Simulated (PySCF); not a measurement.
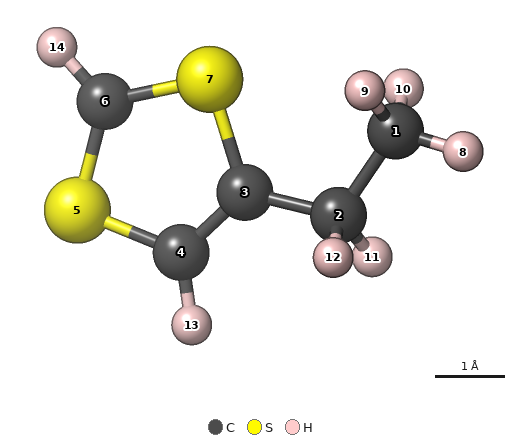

The input geometry (ball-and-stick view, seen at a tilt; atoms are numbered from 1 in the order of the input). Bond lengths as drawn: C–C 1.36 to 1.52 Å, C–H 1.08 to 1.09 Å and C–S 1.68 to 1.74 Å.

## C₅H₇S₂ (charge +1): NMR shielding calculation

C₅H₇S₂, charge +1, SMILES CCc1cs[cH+]s1, computed with GIAO PBE0/6-31++G** NMR shielding, non-relativistic, IEF-PCM benzene (PySCF 2.14.0).

The geometry comes from this level: GFN2-xTB. It belongs to a series of runs on one base structure; here: solvent benzene; PBE0/6-31++G**. Figures and captions count atoms from 1; the log counts them from 0 in places.

Input file:
```
{"job": {"kind": "nmr", "xc": "PBE0", "basis": "6-31++G**", "solvent": "benzene", "pop": true}, "charge": 1, "multiplicity": 1}
C     -1.984214     0.628248     0.380334
C     -1.119390    -0.620907     0.281907
C      0.338532    -0.314824     0.279965
C      1.346851    -1.220549     0.298579
S      2.954253    -0.628914     0.282241
C      2.498486     0.983340     0.246442
S      0.860088     1.342126     0.243029
H     -3.033644     0.348192     0.384126
H     -1.817189     1.287967    -0.469287
H     -1.778494     1.174069     1.299062
H     -1.338546    -1.294694     1.114684
H     -1.362332    -1.165675    -0.635294
H      1.199927    -2.286394     0.324750
H      3.234993     1.767542     0.227320
```

The first line tells a small driver script what to run in PySCF; the rest is the geometry in Å.

Hardware: 1 CPU thread, shared host.

Launched with:
```bash
OMP_NUM_THREADS=1 python <driver script> task.json out
```

Output:
```
coarse grid: 13024 points
cycle   1  E = -990.4170509228  dE =  1.432e+00  |g| = 3.311e-01  |ddm| = 6.479e+00
cycle   2  E = -990.4058988700  dE =  1.115e-02  |g| = 3.921e-01  |ddm| = 2.930e+00
cycle   3  E = -990.4466859113  dE = -4.079e-02  |g| = 1.116e-01  |ddm| = 2.192e+00
cycle   4  E = -990.4499792891  dE = -3.293e-03  |g| = 3.377e-02  |ddm| = 2.840e-01
cycle   5  E = -990.4502826697  dE = -3.034e-04  |g| = 6.321e-03  |ddm| = 9.600e-02
cycle   6  E = -990.4502926523  dE = -9.983e-06  |g| = 1.711e-03  |ddm| = 2.496e-02
final grid: 117136 points
cycle   7  E = -990.3685622912  dE = -1.946e-05  |g| = 1.139e-02  |ddm| = 1.893e-01
cycle   8  E = -990.3685294979  dE =  3.279e-05  |g| = 1.586e-02  |ddm| = 7.722e-02
cycle   9  E = -990.3685976227  dE = -6.812e-05  |g| = 1.298e-03  |ddm| = 4.524e-02
cycle  10  E = -990.3685980537  dE = -4.310e-07  |g| = 3.350e-04  |ddm| = 5.247e-03
cycle  11  E = -990.3685980792  dE = -2.555e-08  |g| = 1.553e-04  |ddm| = 1.158e-03
cycle  12  E = -990.3685980859  dE = -6.696e-09  |g| = 2.192e-05  |ddm| = 4.623e-04
cycle  13  E = -990.3685980860  dE = -1.082e-10  |g| = 8.990e-06  |ddm| = 1.192e-04
```

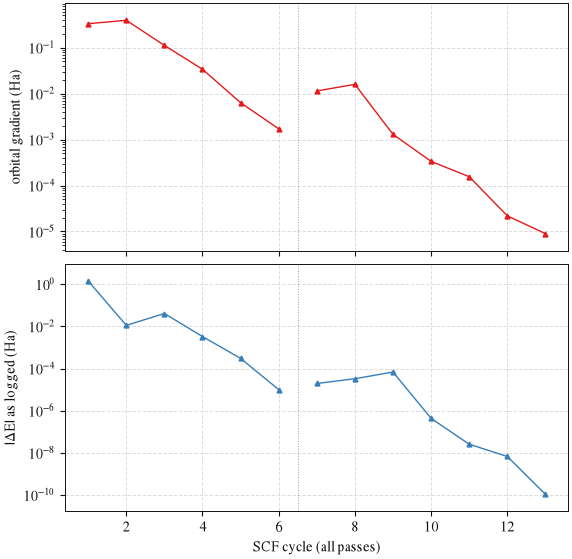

Convergence of the self-consistent field: orbital gradient and size of the energy change against the SCF cycle. The dotted line marks the change from a coarse to the final integration grid. The first 6 cycles use a coarse grid, the final grid takes over at cycle 7, and the field converges after 13 cycles in all.

```
converged SCF energy = -990.3685980860

GIAO shielding tensors (ppm)
atom      isotropic    diamagn.    paramagn.     s11        s22        s33       span
  0 C      181.220     247.572     -66.352    166.121    182.099    195.440     29.319
  1 C      172.087     252.862     -80.775    161.236    168.879    186.148     24.912
  2 C       25.503     253.543    -228.040    -33.858      1.848    108.518    142.376
  3 C       63.961     269.224    -205.263    -11.045     54.159    148.769    159.814
  4 S      149.658    1049.980    -900.323    -64.660    154.174    359.459    424.119
  5 C       18.448     278.130    -259.682   -100.788     -4.623    160.755    261.543
  6 S      150.251    1056.880    -906.629    -52.222    109.906    393.070    445.292
  7 H       29.675      29.030       0.645     24.097     27.278     37.651     13.553
  8 H       30.053      30.549      -0.495     25.547     29.058     35.554     10.007
  9 H       30.122      30.523      -0.401     26.005     28.709     35.651      9.646
 10 H       27.953      31.635      -3.683     21.503     28.150     34.204     12.701
 11 H       28.009      31.698      -3.689     21.861     27.884     34.282     12.422
 12 H       22.909      26.682      -3.774     18.495     24.248     25.983      7.488
 13 H       21.277      25.041      -3.763     18.634     21.360     23.838      5.204
```

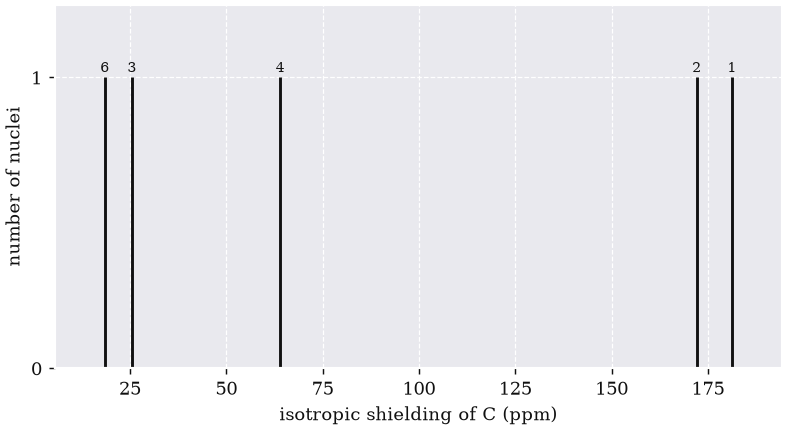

Isotropic shieldings of the carbon nuclei in this fixed geometry, labelled by atom number; shielding grows to the right, so chemical shift grows to the left. The least shielded is C6 (18.4 ppm), the most shielded C1 (181.2 ppm).

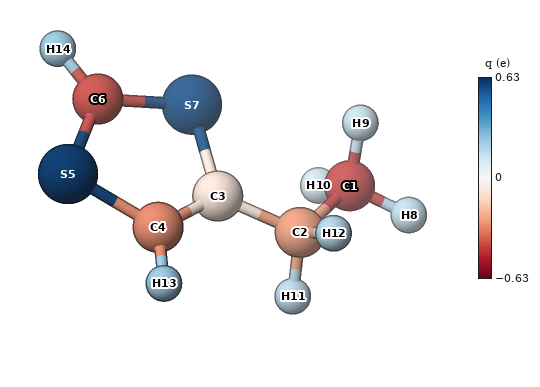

IAO charges, as the colour of each atom (ball-and-stick view, seen at a tilt; atoms are numbered from 1 in the order of the input). By element: C −0.45 to −0.08, S +0.57 to +0.60 and H +0.15 to +0.25 e.

Summary:

- outcome: converged
- total energy: −990.368598 hartree
- HOMO: −10.27 eV
- LUMO: −5.00 eV
- isotropic shielding, C: 18.4 to 181.2 ppm
- isotropic shielding, S: 149.7 to 150.3 ppm
- isotropic shielding, H: 21.3 to 30.1 ppm
- wall time: 22 s
- peak memory: 0.89 GiB

Notes:

Settings chosen away from the usual ones: solvent benzene; PBE0/6-31++G**.

Hardware: one thread of Arm Neoverse V1. The machine was shared with other jobs.
